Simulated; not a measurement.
A series of calculations on BN2H6OCl

## 1. Relaxation

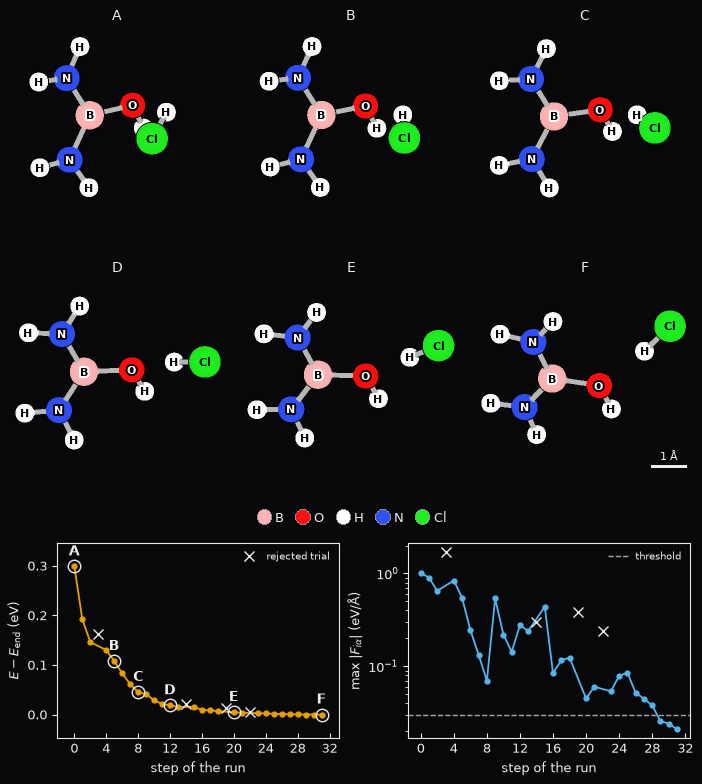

Frames of a relaxation of BN2H6OCl, marked on the history of the run. A ball-and-stick model, seen at a tilt.

The run was meant to prepare an end point of a later path (reaction) calculation, from a guessed geometry; whether the relaxed structure still is that end point isn't judged here.

Computed with an electronic-structure code, RHF/def2-mTZVP. Settings: no spin polarisation; force threshold 0.03 eV/Å; at most 50 steps.

**What happens along the run?**

The largest move after the best rigid fit is that of the Cl atom, 2.37 Å. By element the largest moves are Cl 2.37 Å, H 1.27 Å, O 1.16 Å, N 0.67 Å, B 0.39 Å. Some distances before and after: Cl–H 1.325 → 1.290 Å, B–O 1.396 → 1.385 Å. Among the angles between lasting bonds that change: B–N–H 121.5° → 123.9°. After 27 accepted moves (31 points after the start) the energy has fallen by 0.299 eV. Largest force component: 1 eV/Å at the start, 0.021 eV/Å at the end. The line search rejected the trial steps at points 3, 14, 19, 22 of the run, counted from 0. From step 0 to 5: the Cl atom moves most (0.57 Å), energy −0.191 eV. From step 5 to 8: the Cl atom moves most (0.54 Å), energy −0.062 eV. From step 8 to 12: the Cl atom moves most (0.71 Å), energy −0.027 eV. From step 12 to 20: the Cl atom moves most (0.43 Å), energy −0.014 eV. From step 20 to 31: the Cl atom moves most (0.55 Å), energy −0.005 eV.

```csv
step,"E − E(0), eV","largest force component, eV/Å",note
0,0.0000,1.0180,
1,-0.1065,0.9008,
2,-0.1524,0.6508,
3,-0.1361,1.7192,rejected
4,-0.1686,0.8407,
5,-0.1908,0.5479,
6,-0.2156,0.2461,
7,-0.2373,0.1333,
8,-0.2532,0.0700,
9,-0.2577,0.5385,
10,-0.2697,0.2203,
11,-0.2773,0.1435,
12,-0.2801,0.2773,
13,-0.2831,0.2409,
14,-0.2773,0.3010,rejected
16,-0.2894,0.0847,
17,-0.2900,0.1160,
18,-0.2919,0.1245,
19,-0.2849,0.3822,rejected
20,-0.2937,0.0451,
21,-0.2950,0.0603,
22,-0.2939,0.2389,rejected
23,-0.2960,0.0539,
24,-0.2963,0.0791,
25,-0.2971,0.0853,
27,-0.2980,0.0448,
28,-0.2984,0.0380,
29,-0.2985,0.0257,
30,-0.2987,0.0242,
31,-0.2988,0.0210,
```

Limits of the set-up: the start holds two separate molecules, 2.2 Å apart at their closest, whose relative position is a soft coordinate and is computed without a dispersion correction; Hartree-Fock leaves out electron correlation.

## 2. Relaxation

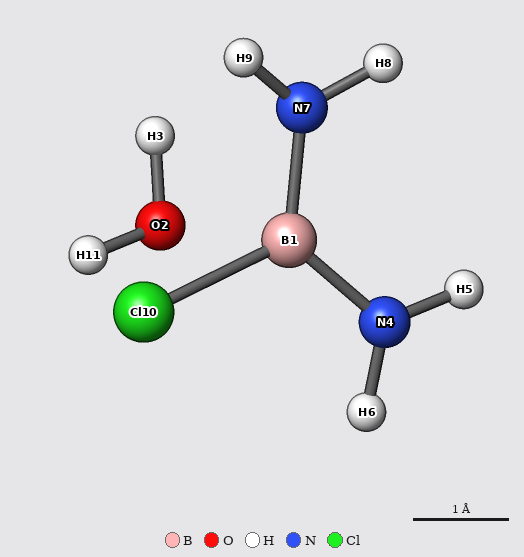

This is the input geometry for a relaxation of BN$_{2}$H$_{6}$OCl. A ball-and-stick model, seen at a tilt.

The run was meant to prepare an end point of a later path (reaction) calculation, from a guessed geometry; whether the relaxed structure still is that end point isn't judged here.

Method: RHF/def2-mTZVP.

Input file:
```yaml
crystal:
  periodic: [false, false, false]
  atoms:
    - { symbol: B, position_ang: [0.021618, 0.603686, -0.522518] }
    - { symbol: O, position_ang: [0.052174, 0.022806, 2.036199] }
    - { symbol: H, position_ang: [-0.830794, -0.315997, 2.034371] }
    - { symbol: "N", position_ang: [1.244348, 0.021726, -0.865272] }
    - { symbol: H, position_ang: [1.30999, -0.937013, -1.130459] }
    - { symbol: H, position_ang: [2.108031, 0.392581, -0.54079] }
    - { symbol: "N", position_ang: [-1.242905, 0.029055, -0.753006] }
    - { symbol: H, position_ang: [-1.342638, -0.854841, -1.197225] }
    - { symbol: H, position_ang: [-2.071222, 0.577159, -0.76542] }
    - { symbol: Cl, position_ang: [0.035099, 2.370221, 0.023136] }
    - { symbol: H, position_ang: [-0.043501, 0.975316, 2.185485] }
basis:
  gaussian: { orbitals: def2-mTZVP }
hamiltonian:
  xc: hf
relax:
  f_tol: 0.03
  max_steps: 50
```

Launched with:
```bash
dft run input.yaml --threads 2 --pin off --max-ram 3072MiB --backend cpu --events-out ev --progress --plain --runs-dir out
```

Question: What does the optimiser find from here?

Answer: H11 moves most after the best rigid fit: 1.58 Å. By element the largest moves are H 1.58 Å, Cl 1.43 Å, O 1.12 Å, B 0.52 Å, N 0.41 Å. Among the contacts that change: B1–Cl10 1.849 → 1.809 Å, O2–H11 0.969 → 0.945 Å. The energy falls by 26.3 kJ/mol in 35 accepted moves (44 points after the start). Largest force component: 1.3 eV/Å at the start, 0.026 eV/Å at the end. The line search rejected the trial steps at points 4, 10, 13, 24, 26, 33, 35, 37 and more of the run, counted from 0. The forces were under the threshold at step 31 (counted from 0), but the run went on from there.

History of the run:

| step | E − E(0), kJ/mol | largest force component, eV/Å | note |
| --- | --- | --- | --- |
| 0 | 0.00 | 1.2911 |  |
| 1 | -11.20 | 1.1989 |  |
| 2 | -12.85 | 1.8077 |  |
| 3 | -17.88 | 0.7539 |  |
| 4 | -5.41 | 2.6868 | rejected |
| 5 | -19.23 | 0.4466 |  |
| 6 | -19.28 | 0.8625 |  |
| 7 | -21.11 | 0.1492 |  |
| 8 | -21.39 | 0.0818 |  |
| 9 | -21.66 | 0.5377 |  |
| 10 | -16.71 | 2.2917 | rejected |
| 12 | -22.55 | 0.1774 |  |
| 14 | -23.01 | 0.2996 |  |
| 15 | -23.41 | 0.2682 |  |
| 17 | -24.06 | 0.4183 |  |
| 19 | -24.67 | 0.0914 |  |
| 21 | -25.09 | 0.3721 |  |
| 23 | -25.74 | 0.0711 |  |
| 24 | -24.41 | 0.9108 | rejected |
| 26 | -25.83 | 0.3006 | rejected |
| 28 | -25.98 | 0.1472 |  |
| 30 | -26.10 | 0.1401 |  |
| 31 | -26.15 | 0.0176 |  |
| 33 | -25.12 | 0.7095 | rejected |
| 35 | -26.14 | 0.2965 | rejected |
| 37 | -26.13 | 0.2118 | rejected |
| 39 | -26.26 | 0.0605 |  |
| 40 | -26.27 | 0.0897 |  |
| 42 | -26.30 | 0.1403 |  |
| 44 | -26.34 | 0.0261 |  |

The structure at the end:

```xyz
11

B     0.1660    0.8157   -0.9692
O    -0.7227   -0.5750    2.5871
H    -0.7735   -0.0209    1.8191
N     1.3656    0.1197   -1.1199
H     1.4800   -0.8339   -0.8605
H     2.2035    0.5588   -1.4231
N    -1.0278    0.2466   -0.4787
H    -1.1484   -0.7414   -0.4257
H    -1.8910    0.7351   -0.5558
Cl    0.1441    2.5763   -1.3844
H    -0.5556    0.0036    3.3156
```

The end point in the same view:

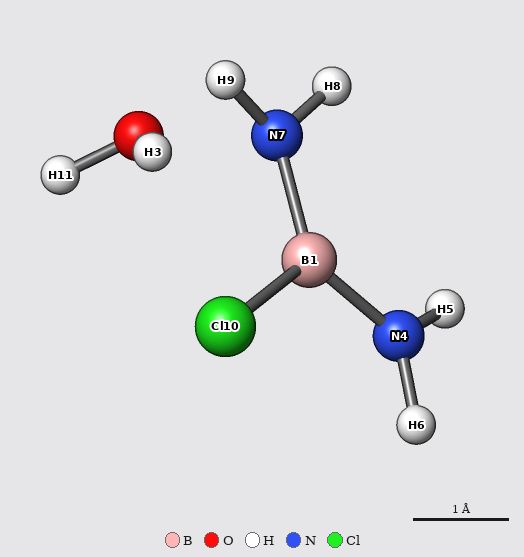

Limits of the set-up: the start holds two separate molecules, 2.6 Å apart at their closest, whose relative position is a soft coordinate and is computed without a dispersion correction; Hartree-Fock leaves out electron correlation.

## 3. Path

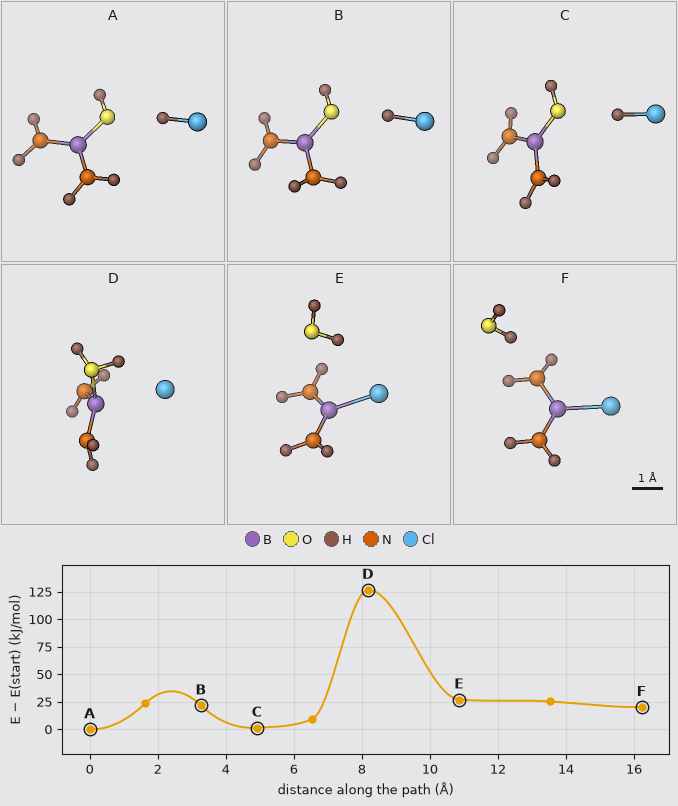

A nudged-elastic-band calculation for BN$_{2}$H$_{6}$OCl. Images are numbered from 0 (start) to 8 (end). Frames A to F are images 0, 2, 3, 5, 6, 8. The picture is a ball-and-stick view, seen at a tilt.

Method: RHF/def2-mTZVP. Run with 7 movable images; climbing image; force threshold 0.05 eV/Å; iteration limit 60; starting path through a guess of the saddle point.

**What happens along the path, and what is the barrier?**

The path has more than one stage, and so few images may leave a stage unresolved. Breaking: B–O (1.39 → 3.92 Å), Cl–H (1.29 → 5.40 Å). Forming: B–Cl (4.25 → 1.81 Å), H–O (2.00 → 0.95 Å). Forward barrier 126.8 kJ/mol, backward barrier 106.6 kJ/mol, with image 5 at the top; the reaction energy is +20.2 kJ/mol. The profile has 2 maxima (images 1, 5) with a dip at image 3 (+1.5 kJ/mol), so the process runs in steps. The band converged in 37 iterations. The largest component of the band force went from 140 to 0.044 eV/Å. The climbing image converged on the top of the path. Its vibrational analysis gives one imaginary mode (268i cm⁻¹), as a transition state must have.

Limits of the set-up: Hartree-Fock leaves out electron correlation.

The run took 8.2 min on 2 threads of Arm Neoverse V1, on a shared host, peak memory 0.27 GiB.
